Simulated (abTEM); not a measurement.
# Electron beams through Cu₃Pd along [001]

Cu₃Pd (space group Pm3̄m, No. 221), a = 3.729 Å. A parallel beam of 300 keV electrons enters along [001]; the intensities behind ever thicker crystals come from a multislice simulation (abTEM) with the atoms at rest. Each diffracted beam stands for itself alone; its equivalents by symmetry are as strong.

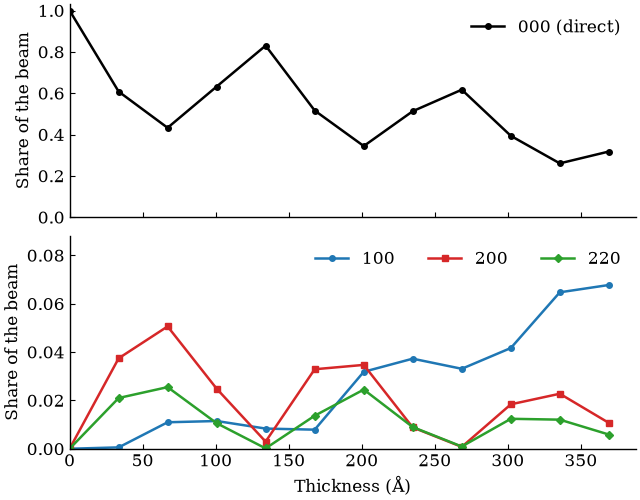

The direct beam falls to 43 % near 67 Å and is back at 83 % near 134 Å. This swing comes from repeated scattering: what leaves the direct beam returns to it further down. The strongest diffracted beam, 100, reaches 6.8 % at 369 Å. The points lie 33 Å apart, so quicker swings would not show. The run says nothing on whether this crystal structure is the stable one.

Measured cost: 12 s on 1 thread of Arm Neoverse N1, shared host (abTEM, diffraction pattern, Cu3Pd).
